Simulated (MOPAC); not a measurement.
**Energy and gradient calculation, with input and output: Si2H3Cl2F**

- system: Si2H3Cl2F, SMILES F[SiH](Cl)[SiH2]Cl
- method: PM6-D3, closed shell, dispersion D3, COSMO solvent dmso (MOPAC 23.2.5)

The geometry comes from this level: GFN2-xTB.

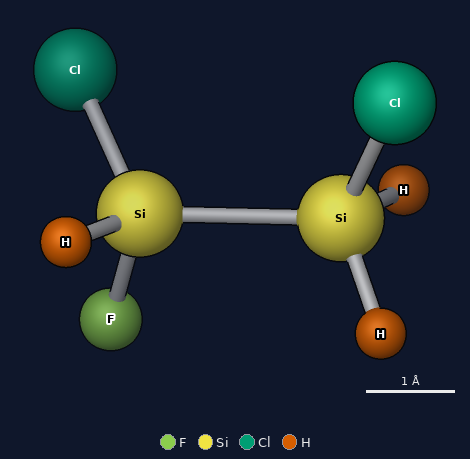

The input geometry (ball-and-stick view, seen at a tilt). Bond lengths as drawn: Cl–Si 2.01 to 2.02 Å, F–Si 1.62 Å, H–Si 1.46 to 1.47 Å and Si–Si 2.31 Å.

Summary

| quantity | value |
| --- | --- |
| outcome | converged |
| heat of formation | −160.36 kcal/mol |
| basis functions | 43 |
| HOMO | −8.97 eV |
| LUMO | −1.15 eV |
| dipole moment | 1.35 D |
| hardware | 1 thread of Intel Xeon (Granite Rapids), 64 GiB of memory available, shared host |
| peak memory | 0.11 GiB |

Settings chosen away from the usual ones: ci; converger; itry. MOPAC's energies along a path are heats of formation.

Input file (cl2fh3si2.mop)
```
ITRY=400 MECI CISDT PL 1SCF GRADIENTS C.I.=(4,2) PULAY EPS=46.8 PM6-D3 AUX(PRECISION=6) THREADS=1
Cl2FH3Si2 gradient
F[SiH](Cl)[SiH2]Cl
F     0.000000  0    0.000000  0    0.000000  0   0   0   0
Si    1.615021  1    0.000000  0    0.000000  0   1   0   0
Cl    2.010101  1  105.172520  1    0.000000  0   2   1   0
Si    2.310392  1  104.191310  1 -121.538990  1   2   1   3
Cl    2.016936  1  110.633780  1 -173.739310  1   4   2   1
H     1.456191  1  101.718030  1  112.863020  1   2   1   3
H     1.464589  1  106.877660  1 -120.944730  1   4   5   2
H     1.466267  1  107.080910  1  114.288440  1   4   7   5
```

Launched with:
```bash
mopac cl2fh3si2.mop
```

Output
```
MOPAC v23.2.5
PM6-D3 CALCULATION RESULTS

 *  PM6-D3     - CORRECT DISPERSION USING D3 METHOD
 *  CISDT      - C.I. USES 1, 2 AND 3 ELECTRON EXCITATIONS
 *  C.I.=(N,M) - 2 DOUBLY FILLED LEVELS USED IN A C.I. INVOLVING 4 M.O.'S
 *  EPS=46.8   - USE COSMO IMPLICIT SOLVATION MODEL
 *  PULAY      - PULAY'S METHOD TO BE USED IN SCF
 *  1SCF       - DO 1 SCF AND THEN STOP
 *  THREADS=1  - MULTI-THREADING NOT USED
 *  ITRY=      - DO A MAXIMUM OF   400 ITERATIONS FOR SCF
 *  AUX        - OUTPUT AUXILIARY INFORMATION
 *  GRADIENTS  - ALL GRADIENTS TO BE PRINTED
 *  MECI       - M.E.C.I. WORKING TO BE PRINTED
 *  PL         - MONITOR CONVERGENCE IN DENSITY MATRIX
ITRY=400 MECI CISDT PL 1SCF GRADIENTS C.I.=(4,2) PULAY EPS=46.8 PM6-D3 AUX(PRECISION=6) THREADS=1
 Cl2FH3Si2 gradient
 F[SiH](Cl)[SiH2]Cl
  ATOM    CHEMICAL      BOND LENGTH      BOND ANGLE     TWIST ANGLE
 NUMBER    SYMBOL       (ANGSTROMS)      (DEGREES)       (DEGREES)
   (I)                     NA:I           NB:NA:I       NC:NB:NA:I       NA    NB    NC
     1       F          0.00000000       0.0000000       0.0000000        0     0     0
     2      Si          1.61502100  *    0.0000000       0.0000000        1     0     0
     3      Cl          2.01010100  *  105.1725200  *    0.0000000        2     1     0
     4      Si          2.31039200  *  104.1913100  * -121.5389900  *     2     1     3
     5      Cl          2.01693600  *  110.6337800  * -173.7393100  *     4     2     1
     6       H          1.45619100  *  101.7180300  *  112.8630200  *     2     1     3
     7       H          1.46458900  *  106.8776600  * -120.9447300  *     4     5     2
     8       H          1.46626700  *  107.0809100  *  114.2884400  *     4     7     5

          CARTESIAN COORDINATES

    NO.       ATOM           X           Y           Z

     1         F          0.0000      0.0000      0.0000
     2        Si          1.6150      0.0000      0.0000
     3        Cl          2.1411      1.9400      0.0000
     4        Si          2.1814     -1.1716     -1.9090
     5        Cl          4.1747     -1.4669     -1.9966
     6         H          1.9108     -0.5540      1.3138
     7         H          1.5547     -2.4953     -1.9175
     8         H          1.7939     -0.5037     -3.1555

           Empirical Formula: H3 F Si2 Cl2  =     8 atoms

      MOLECULAR POINT GROUP   :   C1

      RHF CALCULATION, NO. OF DOUBLY OCCUPIED LEVELS = 16

 ITERATION   1 PLS= 0.100E+01 0.000E+00 ENERGY     2340.707853 DELTAE 2240.7078525
 ITERATION   2 PLS= 0.112E+01 0.000E+00 ENERGY      -52.166370 DELTAE-2392.8742220
 ITERATION   3 PLS= 0.114E+00 0.000E+00 ENERGY     -120.527401 DELTAE  -68.3610313
 ITERATION   4 PLS= 0.652E-01 0.000E+00 ENERGY     -189.277251 DELTAE  -68.7498501
 ITERATION   5 PLS= 0.270E-01 0.000E+00 ENERGY     -154.754217 DELTAE   34.5230336
 ITERATION   6 PLS= 0.276E-03 0.000E+00 ENERGY     -156.272172 DELTAE   -1.5179546
 ITERATION   7 PLS= 0.879E-04 0.000E+00 ENERGY     -157.039092 DELTAE   -0.7669201
 ITERATION   8 PLS= 0.107E-04 0.000E+00 ENERGY     -157.139486 DELTAE   -0.1003942
 ITERATION   9 PLS= 0.518E-06 0.000E+00 ENERGY     -157.143313 DELTAE   -0.0038271
 ITERATION  10 PLS= 0.330E-07 0.000E+00 ENERGY     -157.143558 DELTAE   -0.0002445
                           AFTER MECI, ENERGY    -157.3795199
 ITERATION   1 PLS= 0.245E-08 0.000E+00 ENERGY     -159.667307 DELTAE -259.6673074
 ITERATION   2 PLS= 0.134E-01 0.000E+00 ENERGY     -160.020140 DELTAE   -0.3528324
 ITERATION   3 PLS= 0.153E-04 0.000E+00 ENERGY     -160.085554 DELTAE   -0.0654137
 ITERATION   4 PLS= 0.419E-05 0.000E+00 ENERGY     -160.112645 DELTAE   -0.0270917
 ITERATION   5 PLS= 0.237E-06 0.000E+00 ENERGY     -160.114597 DELTAE   -0.0019520
 ITERATION   6 PLS= 0.260E-07 0.000E+00 ENERGY     -160.114866 DELTAE   -0.0002684
                           AFTER MECI, ENERGY    -160.3551907

 -------------------------------------------------------------------------------
 ITRY=400 MECI CISDT PL 1SCF GRADIENTS C.I.=(4,2) PULAY EPS=46.8 PM6-D3 AUX(PRECISION=6) THREADS=1
 Cl2FH3Si2 gradient
 F[SiH](Cl)[SiH2]Cl

     1SCF WAS SPECIFIED, SO BFGS WAS NOT USED
     SCF FIELD WAS ACHIEVED

                              PM6-D3 CALCULATION

          FINAL HEAT OF FORMATION =       -160.35519 KCAL/MOL =    -670.92612 KJ/MOL
          VAN DER WAALS AREA      =        152.49 SQUARE ANGSTROMS

          DIELECTRIC ENERGY       =      -2179.49535 EV
          COSMO AREA              =        152.49 SQUARE ANGSTROMS
          COSMO VOLUME            =        151.09 CUBIC ANGSTROMS

          GRADIENT NORM           =         55.77575          =       19.71971 PER ATOM
          IONIZATION POTENTIAL    =          8.966839 EV          STATE:   1 SINGLET A
          HOMO LUMO ENERGIES (EV) =         -8.967 -1.152
          NO. OF FILLED LEVELS    =         16
          MOLECULAR WEIGHT        =        149.0991         POINT GROUP:  C1

          MOLECULAR DIMENSIONS (Angstroms)

            Atom       Atom       Distance
            H     7   Cl     3     4.86755
           Cl     5    F     1     4.57616
            H     8    H     6     3.94022

          SCF CALCULATIONS        =          2

          WALL-CLOCK TIME         =      0.047 SECONDS
          COMPUTATION TIME        =      0.045 SECONDS

          LARGEST ATOMIC GRADIENTS

          Atom     Label                     Cartesian Gradients           Cartesian Coordinates       |Gradient|
                                           X          Y          Z        X          Y          Z

             5      Cl                 -37.256     -1.813      0.380    4.17472   -1.46689   -1.99658     37.302
             4      Si                  32.800     -3.635      2.370    2.18144   -1.17164   -1.90902     33.086
             3      Cl                 -18.427     -4.596      0.000    2.14112    1.94003    0.00000     18.991
             6       H                  -3.726     -7.443     -5.922    1.91077   -0.55398    1.31382     10.215
             8       H                  -5.939     -3.266     -4.262    1.79391   -0.50371   -3.15547      8.006
             7       H                  -7.051     -2.176     -0.513    1.55473   -2.49534   -1.91745      7.397
             2      Si                   6.401      0.000      0.000    1.61502    0.00000    0.00000      6.401

       FINAL  POINT  AND  DERIVATIVES

   PARAMETER     ATOM    TYPE            VALUE        GRADIENT
      1          2 Si    BOND            1.615021      6.400831  KCAL/ANGSTROM
      2          3 Cl    BOND            2.010101    -18.426742  KCAL/ANGSTROM
      3          3 Cl    ANGLE         105.172520     -4.596262  KCAL/RADIAN
      4          4 Si    BOND            2.310392     32.800068  KCAL/ANGSTROM
      5          4 Si    ANGLE         104.191310     -3.634750  KCAL/RADIAN
      6          4 Si    DIHEDRAL     -121.538990      2.370112  KCAL/RADIAN
      7          5 Cl    BOND            2.016936    -37.256198  KCAL/ANGSTROM
      8          5 Cl    ANGLE         110.633780     -1.812923  KCAL/RADIAN
      9          5 Cl    DIHEDRAL     -173.739310      0.380312  KCAL/RADIAN
     10          6  H    BOND            1.456191     -3.726177  KCAL/ANGSTROM
     11          6  H    ANGLE         101.718030     -7.442819  KCAL/RADIAN
     12          6  H    DIHEDRAL      112.863020     -5.922096  KCAL/RADIAN
     13          7  H    BOND            1.464589     -7.050538  KCAL/ANGSTROM
     14          7  H    ANGLE         106.877660     -2.176134  KCAL/RADIAN
     15          7  H    DIHEDRAL     -120.944730     -0.513342  KCAL/RADIAN
     16          8  H    BOND            1.466267     -5.939272  KCAL/ANGSTROM
     17          8  H    ANGLE         107.080910     -3.266005  KCAL/RADIAN
     18          8  H    DIHEDRAL      114.288440     -4.261688  KCAL/RADIAN

  ATOM    CHEMICAL      BOND LENGTH      BOND ANGLE     TWIST ANGLE
 NUMBER    SYMBOL       (ANGSTROMS)      (DEGREES)       (DEGREES)
   (I)                     NA:I           NB:NA:I       NC:NB:NA:I       NA    NB    NC
     1       F          0.00000000       0.0000000       0.0000000        0     0     0
     2      Si          1.61502100  *    0.0000000       0.0000000        1     0     0
     3      Cl          2.01010100  *  105.1725200  *    0.0000000        2     1     0
     4      Si          2.31039200  *  104.1913100  * -121.5389900  *     2     1     3
     5      Cl          2.01693600  *  110.6337800  * -173.7393100  *     4     2     1
     6       H          1.45619100  *  101.7180300  *  112.8630200  *     2     1     3
     7       H          1.46458900  *  106.8776600  * -120.9447300  *     4     5     2
     8       H          1.46626700  *  107.0809100  *  114.2884400  *     4     7     5

                             CARTESIAN COORDINATES

   1    F        0.000000000     0.000000000     0.000000000
   2   Si        1.615021000     0.000000000     0.000000000
   3   Cl        2.141117319     1.940033168     0.000000000
   4   Si        2.181437507    -1.171635914    -1.909018810
   5   Cl        4.174722792    -1.466894211    -1.996581012
   6    H        1.910766737    -0.553981590     1.313823080
   7    H        1.554733379    -2.495339707    -1.917453525
   8    H        1.793910981    -0.503707569    -3.155467298

           Empirical Formula: H3 F Si2 Cl2  =     8 atoms

      MOLECULAR POINT GROUP   :   C1

                  EIGENVALUES
 -40.28043 -26.95595 -26.71530 -19.58844 -17.94521 -15.85619 -15.75746 -14.98243
 -13.18704 -13.09380 -12.56937 -12.52757 -12.08317 -11.81052 -10.94002  -8.96684
  -1.15243  -0.85899  -0.04050   0.29695   0.63297   0.86164   1.11888   1.33438
   1.44983   1.54632   1.76647   1.99166   2.36299   3.42243   4.20020   4.54326
   4.66800  88.90976  88.99961  89.05810  89.38351  89.44863  89.50867  89.58243
  89.66344  90.03867  90.05856

              NET ATOMIC CHARGES AND DIPOLE CONTRIBUTIONS

  ATOM NO.   TYPE          CHARGE      No. of ELECS.   s-Pop       p-Pop       d-Pop
    1          F          -0.379161        7.3792     1.93379     5.44538
    2         Si           0.552759        3.4472     1.17911     1.35881     0.90933
    3         Cl          -0.222829        7.2228     1.99278     5.22787     0.00218
    4         Si           0.382415        3.6176     1.20956     1.78325     0.62477
    5         Cl          -0.271632        7.2716     1.99351     5.27599     0.00213
    6          H          -0.014705        1.0147     1.01470
    7          H          -0.011218        1.0112     1.01122
    8          H          -0.035629        1.0356     1.03563
 DIPOLE           X         Y         Z       TOTAL
 POINT-CHG.     0.031    -2.055    -0.351     2.085
 HYBRID         0.115     0.744     0.068     0.756
 SUM            0.146    -1.311    -0.283     1.349

          ATOMIC ORBITAL ELECTRON POPULATIONS

     Atom    s        px        py        pz      x^2-y^2     xz        z^2       yz        xy
    1  F   1.93379   1.67024   1.88207   1.89307
    2 Si   1.17911   0.24804   0.40239   0.70838   0.21042   0.14137   0.17651   0.23096   0.15007
    3 Cl   1.99278   1.83666   1.50814   1.88307   0.00084   0.00004   0.00034   0.00039   0.00057
    4 Si   1.20956   0.38105   0.70188   0.70032   0.10762   0.10133   0.13124   0.12698   0.15760
    5 Cl   1.99351   1.49202   1.89052   1.89345   0.00090   0.00038   0.00034   0.00005   0.00046
    6  H   1.01470
    7  H   1.01122
    8  H   1.03563

          MULTI-ELECTRON CONFIGURATION INTERACTION CALCULATION

          COMPONENT OF SPIN  =  0.0

           NO OF CONFIGURATIONS CONSIDERED = 35

 CONFIGURATIONS CONSIDERED IN C.I.
 M.O. NUMBER :        15  16  17  18
          ENERGY

              1        1   1   0   0
          0.0000       1   1   0   0

              2        1   1   0   0
          3.1279       1   0   1   0

              3        1   1   0   0
          3.2562       1   0   0   1

              4        1   1   0   0
          4.9710       0   1   1   0

              5        1   1   0   0
          5.9189       0   1   0   1

              6        1   1   0   0
          8.4213       0   0   1   1

              7        1   0   1   0
          3.1279       1   1   0   0

              8        1   0   1   0
          6.9813       1   0   1   0

              9        1   0   1   0
          6.4114       1   0   0   1

             10        1   0   1   0
          8.2350       0   1   1   0

             11        1   0   1   0
          8.4848       0   1   0   1

             12        1   0   1   0
         11.7126       0   0   1   1

             13        1   0   0   1
          3.2562       1   1   0   0

             14        1   0   0   1
          6.4114       1   0   1   0

             15        1   0   0   1
          7.1211       1   0   0   1

             16        1   0   0   1
          8.5342       0   1   1   0

             17        1   0   0   1
         10.0636       0   1   0   1

             18        1   0   0   1
         12.5932       0   0   1   1

             19        0   1   1   0
          4.9710       1   1   0   0

             20        0   1   1   0
          8.2350       1   0   1   0

             21        0   1   1   0
          8.5342       1   0   0   1

             22        0   1   1   0
         11.7473       0   1   1   0

             23        0   1   1   0
         12.8661       0   1   0   1

             24        0   1   1   0
         15.5045       0   0   1   1

             25        0   1   0   1
          5.9189       1   1   0   0

             26        0   1   0   1
          8.4848       1   0   1   0

             27        0   1   0   1
         10.0636       1   0   0   1

             28        0   1   0   1
         12.8661       0   1   1   0

             29        0   1   0   1
         15.2645       0   1   0   1

             30        0   1   0   1
         17.2048       0   0   1   1

             31        0   0   1   1
          8.4213       1   1   0   0

             32        0   0   1   1
         11.7126       1   0   1   0

             33        0   0   1   1
         12.5932       1   0   0   1

             34        0   0   1   1
         15.5045       0   1   1   0

             35        0   0   1   1
         17.2048       0   1   0   1

  STATE       ENERGY (EV)        Q.N.  SPIN   SYMMETRY              POLARIZATION
         ABSOLUTE     RELATIVE                                X           Y           Z

    1+   -0.010420    0.000000     1+  SINGLET     A
    2     2.908319    2.918739     1   TRIPLET     A
    3     3.030278    3.040698     2   TRIPLET     A
    4     3.260977    3.271397     2   SINGLET     A         0.1728      0.0186      0.0094
    5     3.407986    3.418405     3   SINGLET     A         0.0038      0.2699      0.0001
    6     4.790840    4.801259     3   TRIPLET     A
    7     4.931391    4.941810     4   SINGLET     A         0.0008      0.0024      0.0006
    8     5.510048    5.520468     4   TRIPLET     A
    9     5.563368    5.573787     5   SINGLET     A         0.0026      0.0419      0.0370
   10     6.293312    6.303732     5   TRIPLET     A
   11     6.441687    6.452107     6   SINGLET     A         0.0001      0.0001      0.0000
   12     6.841334    6.851754     7   SINGLET     A         0.0001      0.0003      0.0001
   13     7.072255    7.082675     8   SINGLET     A         0.0000      0.0004      0.0001
   14     7.719108    7.729528     1   QUINTET     A
   15     7.900198    7.910618     6   TRIPLET     A
   16     8.071270    8.081690     7   TRIPLET     A
   17     8.129229    8.139648     8   TRIPLET     A
   18     8.409885    8.420305     9   SINGLET     A
   19     8.424062    8.434482    10   SINGLET     A         0.0001      0.0001      0.0001
   20     8.565785    8.576205     9   TRIPLET     A
   21     8.625946    8.636366    11   SINGLET     A         0.0000      0.0002      0.0001
   22     9.222407    9.232827    10   TRIPLET     A
   23     9.737283    9.747702    12   SINGLET     A         0.0000      0.0002      0.0002
   24    11.411177   11.421597    13   SINGLET     A
   25    11.519692   11.530111    11   TRIPLET     A
   26    11.603395   11.613814    14   SINGLET     A
   27    12.090902   12.101322    12   TRIPLET     A
   28    12.226894   12.237314    15   SINGLET     A
   29    12.026427   12.036847    13   TRIPLET     A
   30    12.178387   12.188806    16   SINGLET     A
   31    13.833325   13.843745    17   SINGLET     A         0.0000      0.0001      0.0001
   32    14.707162   14.717582    14   TRIPLET     A
   33    15.088710   15.099129    18   SINGLET     A
   34    15.904161   15.914580    15   TRIPLET     A
   35    16.281008   16.291428    19   SINGLET     A
           The "+" symbol indicates the root used.

 *                    *
 * JOB ENDED NORMALLY *
 *                    *

 TOTAL JOB TIME:             0.05 SECONDS

 == MOPAC DONE ==
```

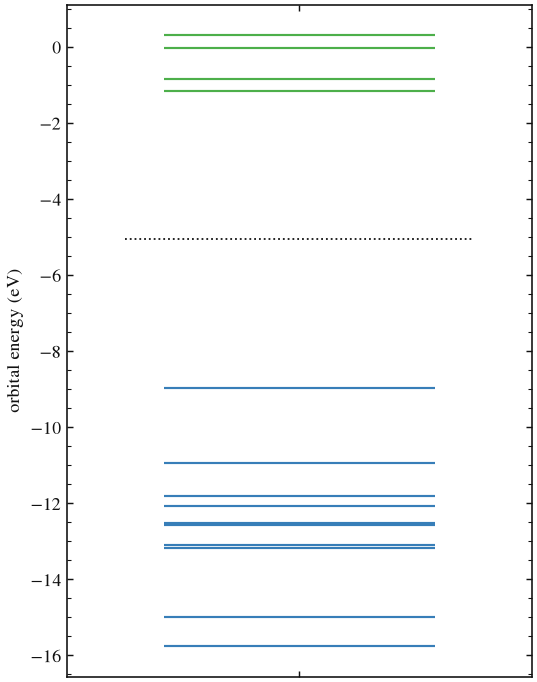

Orbital energies near the frontier; the dotted line parts filled from empty levels, and levels within 0.02 eV of each other stand side by side. Highest filled −8.97 eV, lowest empty −1.15 eV, 7.82 eV apart.
